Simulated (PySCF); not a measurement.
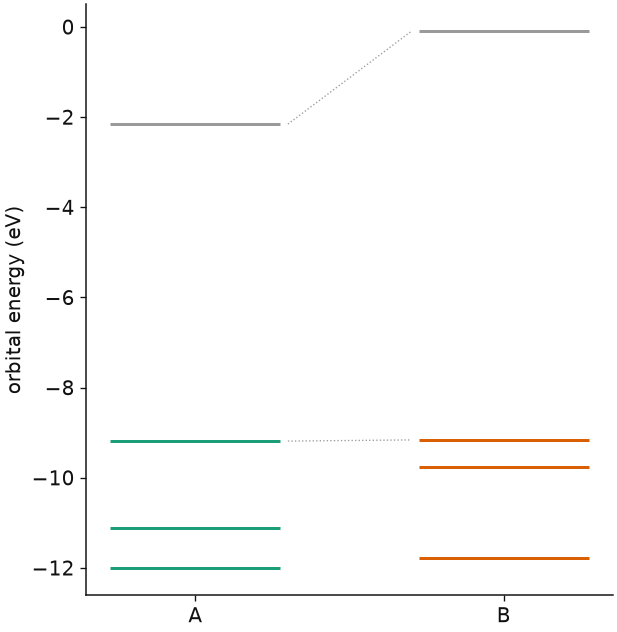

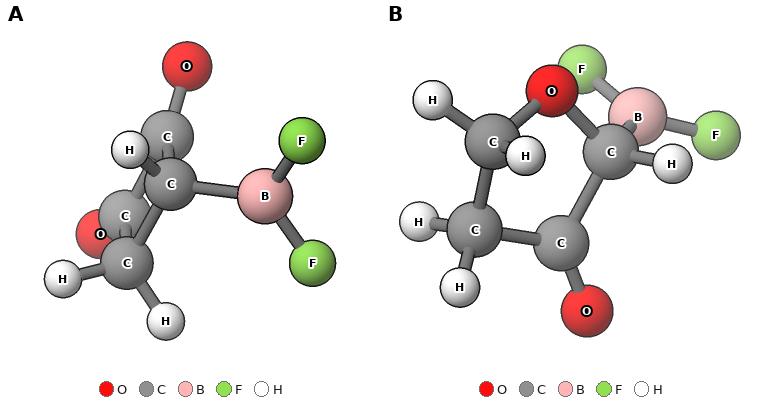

Related molecules: A is C₄H₃BF₂O₂, SMILES O=C1C[C@@H](B(F)F)C1=O; B is C₄H₅BF₂O₂, SMILES O=C1CCO[C@@H]1B(F)F. Frontier orbital energies, CAM-B3LYP/def2-SVPD in PySCF, at a GFN2-xTB geometry (no frequency check); drawn are at most three filled levels and, in grey, the LUMO with any level within 0.03 eV of it; dotted lines join the HOMOs and the LUMOs.

Q: What does the change do to the frontier levels?

A: From A to B the HOMO hardly moves and the LUMO rises by 2.06 eV, so the separation goes from 7.03 to 9.06 eV.

Caveats, for all or some of the runs: one conformer of a flexible molecule; the tight-binding geometry is rougher than a DFT one and adds to the error.

Timing: of two timed runs behind this (TDDFT CAM-B3LYP/def2-SVPD; inputs of 12 to 14 atoms), the shorter took 53 s of wall time and the longer 71 s, on one thread of Arm Neoverse V1. The hosts were shared with other jobs.
